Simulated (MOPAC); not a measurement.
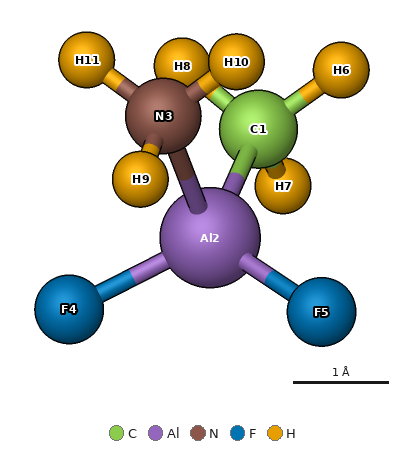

*The structure as given in the input (ball-and-stick view, seen at an oblique angle; atoms are numbered from 1 in the order of the input). Sticks mark near contacts.*

Bond lengths as drawn: Al–C 1.98 Å, Al–F 1.66 to 1.67 Å, Al–N 2.09 Å, C–H 1.09 Å and H–N 1.01 to 1.02 Å.

Property calculation, with input and output: CH6AlF2N

CH6AlF2N, computed with PM6-D3H4, closed shell, dispersion D3H4, COSMO solvent dmf (MOPAC 23.2.5).

The geometry comes from this level: GFN2-xTB.

**Input file (mol.mop)**
```
PM6-D3H4 1SCF MULLIK DISP BONDS EPS=37.2 AUX(PRECISION=6) T=10M THREADS=1
job CH6AlF2N

C    0.000000  1    0.000000  1    0.000000  1     0   0   0
Al   1.978240  1    0.000000  1    0.000000  1     1   0   0
N    2.091489  1  106.974260  1    0.000000  1     2   1   0
F    1.665107  1  120.323889  1  104.111045  1     2   1   3
F    1.664962  1  120.174865  1  256.110828  1     2   1   3
H    1.090713  1  112.756535  1   61.752522  1     1   2   3
H    1.091824  1  111.596776  1  180.881474  1     1   2   3
H    1.090653  1  112.907724  1  300.093338  1     1   2   3
H    1.017610  1  101.375707  1  180.086556  1     3   2   1
H    1.014460  1  114.455023  1  296.295938  1     3   2   1
H    1.014367  1  114.632384  1   63.741932  1     3   2   1
```

**File mol.xyz**
```
11
job CH6AlF2N
C     -1.695530     0.251620     0.252370
Al    -0.028810     0.260520    -0.813180
N      1.498750    -0.431100     0.436840
F      0.246350    -0.921300    -1.953430
F      0.757580     1.694590    -1.124840
H     -1.647390     0.915410     1.116500
H     -2.551070     0.587510    -0.336960
H     -1.957520    -0.740310     0.622450
H      2.302020    -0.390670    -0.186580
H      1.688160     0.163210     1.236870
H      1.387460    -1.389490     0.749960
```

Launched with:
```bash
obabel mol.xyz -omopin -xk "PM6-D3H4 1SCF MULLIK DISP BONDS EPS=37.2 AUX(PRECISION=6) T=10M THREADS=1" -O mol.mop
mopac mol.mop
```

**The program's output**
```
MOPAC v23.2.5
PM6-D3H4 CALCULATION RESULTS

 *  PM6-D3H4   - CORRECT DISPERSION AND HYDROGEN BOND TERMS USING THE D3H4 METHOD
 *  EPS=37.2   - USE COSMO IMPLICIT SOLVATION MODEL
 *  1SCF       - DO 1 SCF AND THEN STOP
 *  THREADS=1  - MULTI-THREADING NOT USED
 *  AUX        - OUTPUT AUXILIARY INFORMATION
 *  DISP       - PRINT DISPERSION AND HYDROGEN BOND ENERGIES
 *  BONDS      - FINAL BOND-ORDER MATRIX TO BE PRINTED
 *  MULLIK     - THE MULLIKEN ANALYSIS TO BE PERFORMED
PM6-D3H4 1SCF MULLIK DISP BONDS EPS=37.2 AUX(PRECISION=6) T=10M THREADS=1
 job CH6AlF2N

  ATOM    CHEMICAL      BOND LENGTH      BOND ANGLE     TWIST ANGLE
 NUMBER    SYMBOL       (ANGSTROMS)      (DEGREES)       (DEGREES)
   (I)                     NA:I           NB:NA:I       NC:NB:NA:I       NA    NB    NC
     1       C          0.00000000  *    0.0000000  *    0.0000000  *     0     0     0
     2      Al          1.97824000  *    0.0000000  *    0.0000000  *     1     0     0
     3       N          2.09148900  *  106.9742600  *    0.0000000  *     2     1     0
     4       F          1.66510700  *  120.3238890  *  104.1110450  *     2     1     3
     5       F          1.66496200  *  120.1748650  * -103.8891720  *     2     1     3
     6       H          1.09071300  *  112.7565350  *   61.7525220  *     1     2     3
     7       H          1.09182400  *  111.5967760  * -179.1185260  *     1     2     3
     8       H          1.09065300  *  112.9077240  *  -59.9066620  *     1     2     3
     9       H          1.01761000  *  101.3757070  * -179.9134440  *     3     2     1
    10       H          1.01446000  *  114.4550230  *  -63.7040620  *     3     2     1
    11       H          1.01436700  *  114.6323840  *   63.7419320  *     3     2     1

          CARTESIAN COORDINATES

    NO.       ATOM           X           Y           Z

     1         C          0.0000      0.0000      0.0000
     2        Al          1.9782      0.0000      0.0000
     3         N          2.5888      2.0004      0.0000
     4         F          2.8189     -0.3504      1.3939
     5         F          2.8151     -0.3455     -1.3973
     6         H         -0.4219      0.4760     -0.8860
     7         H         -0.4019     -1.0151      0.0156
     8         H         -0.4245      0.5037      0.8692
     9         H          3.6016      1.9011     -0.0015
    10         H          2.3202      2.5215     -0.8279
    11         H          2.3221      2.5238      0.8269

           Empirical Formula: C H6 N Al F2  =    11 atoms

      MOLECULAR POINT GROUP   :   C1

      RHF CALCULATION, NO. OF DOUBLY OCCUPIED LEVELS = 16

 -------------------------------------------------------------------------------
 PM6-D3H4 1SCF MULLIK DISP BONDS EPS=37.2 AUX(PRECISION=6) T=10M THREADS=1
 job CH6AlF2N

     1SCF WAS SPECIFIED, SO BFGS WAS NOT USED
     SCF FIELD WAS ACHIEVED

                              PM6-D3H4 CALCULATION

          FINAL HEAT OF FORMATION =       -227.45627 KCAL/MOL =    -951.67704 KJ/MOL

          TOTAL ENERGY            =     -31903.16876 KCAL/MOL = ELECTRONIC ENERGY + CORE-CORE REPULSION + SOLVATION ENERGY
          ENERGY OF ATOMS         =      31661.30312 KCAL/MOL
                              SUM =       -241.86564 KCAL/MOL
          DISPERSION ENERGY       =         -1.06432 KCAL/MOL
          H - H CORRECTION ENERGY =         15.47370 KCAL/MOL
                              SUM =       -227.45627 KCAL/MOL = FINAL HEAT OF FORMATION

          VAN DER WAALS AREA      =        124.47 SQUARE ANGSTROMS

          TOTAL ENERGY            =      -1383.45234 EV
          ELECTRONIC ENERGY       =      -1221.69156 EV
          CORE-CORE REPULSION     =       -161.76077 EV

          DIELECTRIC ENERGY       =         -0.76493 EV
          COSMO AREA              =        124.47 SQUARE ANGSTROMS
          COSMO VOLUME            =        113.35 CUBIC ANGSTROMS

          IONIZATION POTENTIAL    =         11.009917 EV
          HOMO LUMO ENERGIES (EV) =        -11.010  2.565
          NO. OF FILLED LEVELS    =         16
          MOLECULAR WEIGHT        =         97.0434         POINT GROUP:  C1

          MOLECULAR DIMENSIONS (Angstroms)

            Atom       Atom       Distance
            H     9    H     7     4.95297
            H     6    F     4     3.44503
            F     5    H     8     3.41153

          SCF CALCULATIONS        =          2

          WALL-CLOCK TIME         =      0.016 SECONDS
          COMPUTATION TIME        =      0.014 SECONDS

  ATOM    CHEMICAL      BOND LENGTH      BOND ANGLE     TWIST ANGLE
 NUMBER    SYMBOL       (ANGSTROMS)      (DEGREES)       (DEGREES)
   (I)                     NA:I           NB:NA:I       NC:NB:NA:I       NA    NB    NC
     1       C          0.00000000  *    0.0000000  *    0.0000000  *     0     0     0
     2      Al          1.97824000  *    0.0000000  *    0.0000000  *     1     0     0
     3       N          2.09148900  *  106.9742600  *    0.0000000  *     2     1     0
     4       F          1.66510700  *  120.3238890  *  104.1110450  *     2     1     3
     5       F          1.66496200  *  120.1748650  * -103.8891720  *     2     1     3
     6       H          1.09071300  *  112.7565350  *   61.7525220  *     1     2     3
     7       H          1.09182400  *  111.5967760  * -179.1185260  *     1     2     3
     8       H          1.09065300  *  112.9077240  *  -59.9066620  *     1     2     3
     9       H          1.01761000  *  101.3757070  * -179.9134440  *     3     2     1
    10       H          1.01446000  *  114.4550230  *  -63.7040620  *     3     2     1
    11       H          1.01436700  *  114.6323840  *   63.7419320  *     3     2     1

                             CARTESIAN COORDINATES

   1    C        0.000000000     0.000000000     0.000000000
   2   Al        1.978240000     0.000000000     0.000000000
   3    N        2.588833602     2.000375387     0.000000000
   4    F        2.818931820    -0.350415496     1.393925237
   5    F        2.815117750    -0.345508651    -1.397268001
   6    H       -0.421905396     0.476029932    -0.886028323
   7    H       -0.401870099    -1.015054760     0.015617468
   8    H       -0.424534642     0.503734879     0.869221189
   9    H        3.601588375     1.901099962    -0.001507090
  10    H        2.320165769     2.521477027    -0.827888742
  11    H        2.322099579     2.523832887     0.826913307

           Empirical Formula: C H6 N Al F2  =    11 atoms

      MOLECULAR POINT GROUP   :   C1

                  EIGENVALUES
 -38.29738 -37.68920 -31.85543 -23.78042 -16.87535 -16.83736 -15.40804 -14.65645
 -14.59476 -14.50785 -14.16950 -13.72277 -13.16821 -13.04866 -12.21911 -11.00992
   2.56544   3.26878   5.10786   5.20303   5.78494   6.53459   6.59400   6.61223
   6.70909   7.70260  92.11884  92.30227  92.66499  93.57629  93.65045

              NET ATOMIC CHARGES AND DIPOLE CONTRIBUTIONS

  ATOM NO.   TYPE          CHARGE      No. of ELECS.   s-Pop       p-Pop       d-Pop
    1          C          -0.765736        4.7657     1.11639     3.64934
    2         Al           1.001788        1.9982     0.74353     1.16909     0.08559
    3          N          -0.419354        5.4194     1.46637     3.95298
    4          F          -0.524301        7.5243     1.96629     5.55801
    5          F          -0.523836        7.5238     1.96628     5.55756
    6          H           0.165575        0.8344     0.83443
    7          H           0.162637        0.8374     0.83736
    8          H           0.165585        0.8344     0.83442
    9          H           0.238395        0.7616     0.76161
   10          H           0.249613        0.7504     0.75039
   11          H           0.249635        0.7504     0.75037
 DIPOLE           X         Y         Z       TOTAL
 POINT-CHG.    -1.175     5.935     0.001     6.050
 HYBRID         0.282     0.453    -0.000     0.533
 SUM           -0.893     6.388     0.001     6.450

          ATOMIC ORBITAL ELECTRON POPULATIONS

     Atom    s        px        py        pz      x^2-y^2     xz        z^2       yz        xy
    1  C   1.11639   1.28208   1.18415   1.18311
    2 Al   0.74353   0.49307   0.29622   0.37980   0.02091   0.02014   0.01997   0.01120   0.01337
    3  N   1.46637   1.27413   1.47091   1.20795
    4  F   1.96629   1.88265   1.95774   1.71763
    5  F   1.96628   1.88343   1.95809   1.71604
    6  H   0.83443
    7  H   0.83736
    8  H   0.83442
    9  H   0.76161
   10  H   0.75039
   11  H   0.75037

          BONDING CONTRIBUTION OF EACH M.O.

  0.1801  0.1417  1.5822  2.0552  1.8628  1.9013  1.3334  0.3096  0.8336  0.3255
  0.1337  0.4650  1.7954  1.7985  1.0858  1.5717 -1.9539 -1.3387 -1.2476 -1.5950
 -1.4776 -1.9303 -1.9168 -1.8600 -1.8576 -1.8908 -0.0384 -0.0485 -0.0663 -0.0753
 -0.0786

            (VALENCIES)   BOND ORDERS

     1  C     (3.824)     7  H 0.957     6  H 0.957     8  H 0.957     2 Al 0.913     5  F 0.015     4  F 0.015

     2 Al     (2.931)     1  C 0.913     5  F 0.735     4  F 0.735     3  N 0.500     7  H 0.011     6  H 0.011
                          8  H 0.011

     3  N     (3.324)     9  H 0.934    10  H 0.928    11  H 0.928     2 Al 0.500     5  F 0.011     4  F 0.011

     4  F     (0.780)     2 Al 0.735     1  C 0.015     5  F 0.013     3  N 0.011

     5  F     (0.780)     2 Al 0.735     1  C 0.015     4  F 0.013     3  N 0.011

     6  H     (0.973)     1  C 0.957     2 Al 0.011

     7  H     (0.974)     1  C 0.957     2 Al 0.011

     8  H     (0.973)     1  C 0.957     2 Al 0.011

     9  H     (0.943)     3  N 0.934

    10  H     (0.938)     3  N 0.928

    11  H     (0.938)     3  N 0.928

           MULLIKEN POPULATION ANALYSIS

        MULLIKEN POPULATIONS AND CHARGES

      NO.  ATOM   POPULATION      CHARGE
        1    C     5.079763     -1.079763
        2   Al     1.465989      1.534011
        3    N     5.715811     -0.715811
        4    F     7.602113     -0.602113
        5    F     7.601640     -0.601640
        6    H     0.804040      0.195960
        7    H     0.807736      0.192264
        8    H     0.803975      0.196025
        9    H     0.719389      0.280611
       10    H     0.699824      0.300176
       11    H     0.699720      0.300280

 *                    *
 * JOB ENDED NORMALLY *
 *                    *

 TOTAL JOB TIME:             0.02 SECONDS

 == MOPAC DONE ==
```

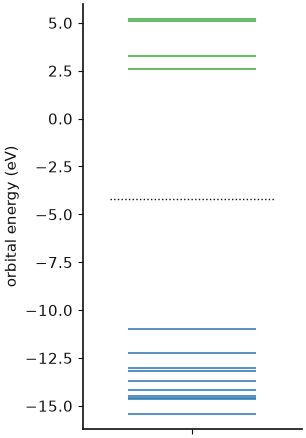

*Orbital energies near the frontier; the dotted line parts filled from empty levels, and levels within 0.02 eV of each other stand side by side.*

Highest filled −11.01 eV, lowest empty 2.57 eV, 13.58 eV apart.

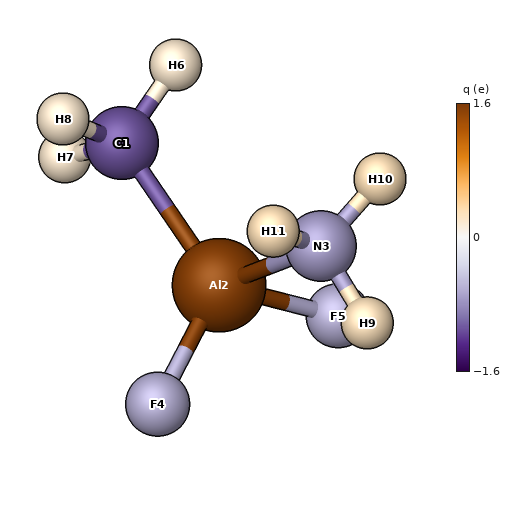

*Mulliken charges, as the colour of each atom (ball-and-stick view, seen at a tilt; atoms are numbered from 1 in the order of the input).*

By element: C −1.08, Al +1.53, N −0.72, F −0.60 and H +0.19 to +0.30 e.

**Key numbers**

| quantity | value |
| --- | --- |
| outcome | converged |
| total energy | −50.840936 hartree |
| dispersion energy | −0.001696 hartree |
| heat of formation | −227.46 kcal/mol |
| basis functions | 31 |
| HOMO | −11.01 eV |
| LUMO | 2.56 eV |
| dipole moment | 6.45 D |
| hardware | 1 thread of Intel Xeon @ 2.90GHz (Ice Lake), 16 GiB of memory available, shared host |
| peak memory | 0.12 GiB |

**Notes**

MOPAC's energies along a path are heats of formation.
